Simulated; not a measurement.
# Mg2ZnSe2S: one candidate of a structure search

The task: take a trial cell of Mg2ZnSe2S to zero force and stress.

Program: an electronic-structure code. Level of theory: DFT PBE, scalar-relativistic, plane waves, PAW. These are calculated values, not measurements.

## (1) The system as given

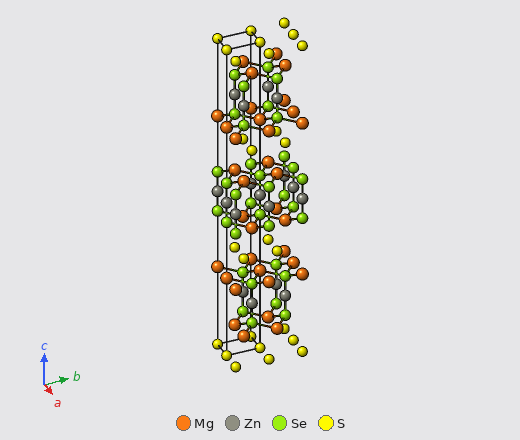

The starting structure, seen slightly off an axis (magnesium orange, zinc grey, selenium green, sulfur yellow). 2×2×1 cells are drawn. Atoms on the faces are drawn again on the opposite ones. The cell drawn here is the conventional one.

Structure file:

```cif
data_structure
_symmetry_space_group_name_H-M 'P 1'
_symmetry_Int_Tables_number 1
_cell_length_a 9.8560
_cell_length_b 9.8560
_cell_length_c 9.8560
_cell_angle_alpha 23.733
_cell_angle_beta 23.733
_cell_angle_gamma 23.733
_cell_volume 136.23
loop_
_atom_site_label
_atom_site_type_symbol
_atom_site_fract_x
_atom_site_fract_y
_atom_site_fract_z
_atom_site_occupancy
Mg1 Mg 0.74670 0.74670 0.74670 1
Mg2 Mg 0.25330 0.25330 0.25330 1
Zn1 Zn 0.50000 0.50000 0.50000 1
Se1 Se 0.43600 0.43600 0.43600 1
Se2 Se 0.56400 0.56400 0.56400 1
S1 S 0.00000 0.00000 0.00000 1
```

Recipe of the guess: species swapped into a database cell of Sr2CuBrO2 (R-3m, No. 166), with Mg on the Sr sites, Zn on the Cu sites, S on the Br sites and Se on the O sites. Its size is a rough estimate.

## (2) Probe: one point on a coarse mesh

Contents of input.yaml:

```yaml
crystal:
  lattice:
    - [2.02667614, 1.17010202, 9.57414187]
    - [-2.02667614, 1.17010202, 9.57414187]
    - [0.0, -2.34020403, 9.57414187]
  atoms:
    - { symbol: Mg, position: [0.74669999, 0.74669999, 0.74669999] }
    - { symbol: Mg, position: [0.25330001, 0.25330001, 0.25330001] }
    - { symbol: Zn, position: [0.5, 0.5, 0.5] }
    - { symbol: Se, position: [0.43599999, 0.43599999, 0.43599999] }
    - { symbol: Se, position: [0.56400001, 0.56400001, 0.56400001] }
    - { symbol: S, position: [0.0, 0.0, 0.0] }
basis:
  ecutwfc: 420
kpoints:
  mp_grid: { grid: [6, 6, 6] }
hamiltonian:
  xc: pbe
scf:
  occupations: { method: gaussian, width: 0.1 }
  lower_state_search: "off"
output:
  forces: true
  stress: true
  eigenvalues: true
```

Started as:

```sh
$ dft run input.yaml --threads 1 --pin off --max-ram 2560MiB --backend cpu --events-out ev --progress --plain --runs-dir out
```

Log, shortened:

```text
[...]
SCF converged after 10 iterations
Free energy (F): -19004.699454 eV
[...]
E sigma→0 (E₀):  -19004.692903 eV
Entropy (-TS):   -0.013101 eV (-2.183 meV/atom)
Fermi energy:    7.533781 eV
[...]
--- Forces (eV/Å), atoms counted from 1 ---
  atom   1  Mg     0.00000000    -0.00000000    -3.42393642
  atom   2  Mg     0.00000000     0.00000000     3.42393642
  atom   3  Zn     0.00000000     0.00000000     0.00000000
  atom   4  Se     0.00000000    -0.00000000   -12.21946774
  atom   5  Se     0.00000000     0.00000000    12.21946774
  atom   6  S      0.00000000     0.00000000     0.00000000
[...]
--- Stress (GPa, compression-positive) ---
        7.792142       0.000000       0.000000
        0.000000       7.792142       0.000000
        0.000000       0.000000      54.285541
  P = ⅓ Tr σ = 23.2899 GPa (232.899 kbar)
--- Band table (eV; the first three rows and the last of 32) ---
[...]
```

It took 21 s on 1 thread of Intel Xeon at 2.50GHz (Skylake/Cascade Lake), shared host; peak memory 0.5 GiB.

Read-out: pressure 23.3 GPa, largest force 12.22 eV/Å, gap on this mesh none (metal). A cheap, loose relaxation comes first.

[end of part 1 of 3]
